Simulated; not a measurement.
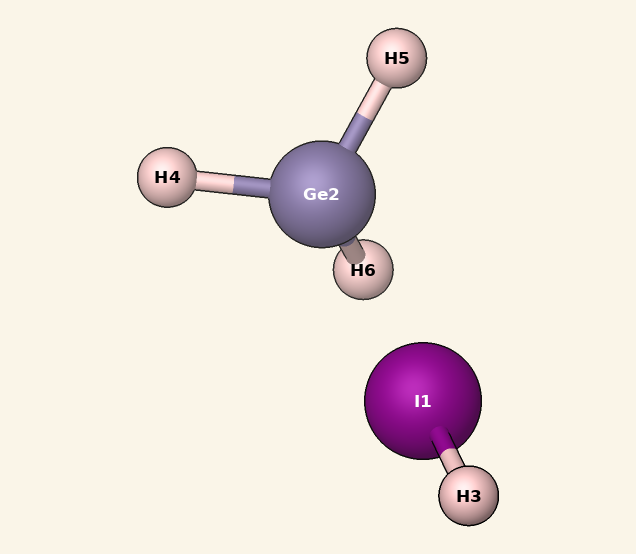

The atoms are numbered. The species is neutral and a spin doublet. The geometry was computed by an optimisation with PBE0-D4/def2-TZVP.

Give the bond lengths.

| bond | length (Å) |
| --- | --- |
| I1–H3 | 1.625 |
| Ge2–H4 | 1.537 |
| Ge2–H5 | 1.537 |
| Ge2–H6 | 1.537 |

The PBE0-D4/def2-TZVP run behind this (6 atoms in its input) took 25 s of wall time on 4 threads (processor not recorded). The program was a development build.
